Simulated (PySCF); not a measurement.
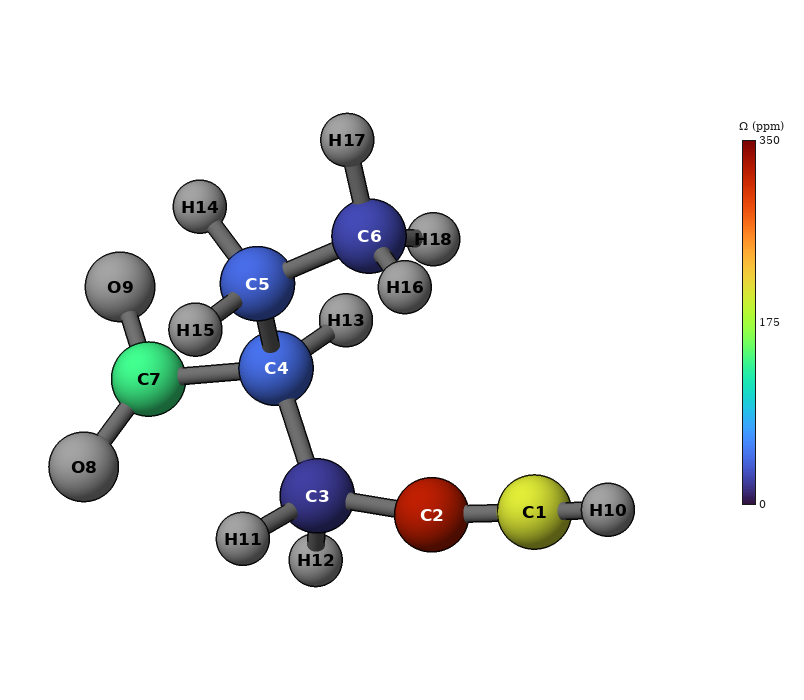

The C atoms are coloured by the span of their shielding tensor. State: charge −1, singlet. Geometry: a frame of a GFN2-xTB molecular-dynamics simulation, not a minimum. Level of theory: GIAO PBE0/pcSseg-1 NMR shielding, non-relativistic, gas phase (PySCF 2.14.0). Principal shieldings σ11 ≤ σ22 ≤ σ33, span Ω = σ33 − σ11, skew κ = 3(σiso − σ22)/Ω.

> Which C atom has the most anisotropic shielding?

C2, with a span of 320 ppm.

Give the shielding tensors of the C atoms.

| atom | σ11 | σ22 | σ33 | σiso | Ω | κ |
| --- | --- | --- | --- | --- | --- | --- |
| C1 | 41.4 | 60.8 | 246.4 | 116.2 | 205.0 | 0.81 |
| C2 | −29.8 | −20.9 | 290.4 | 79.9 | 320.2 | 0.94 |
| C3 | 142.4 | 156.1 | 163.0 | 153.8 | 20.6 | −0.33 |
| C4 | 101.6 | 123.7 | 146.8 | 124.0 | 45.2 | 0.02 |
| C5 | 127.7 | 138.6 | 170.8 | 145.7 | 43.1 | 0.49 |
| C6 | 154.5 | 159.3 | 180.6 | 164.8 | 26.1 | 0.63 |
| C7 | −68.9 | 49.2 | 68.0 | 16.1 | 136.9 | −0.73 |

Shieldings and span in ppm.

Cost: the PBE0/pcSseg-1 NMR shielding run behind this (18 atoms in its input) needed 74 s on one thread (processor not recorded).
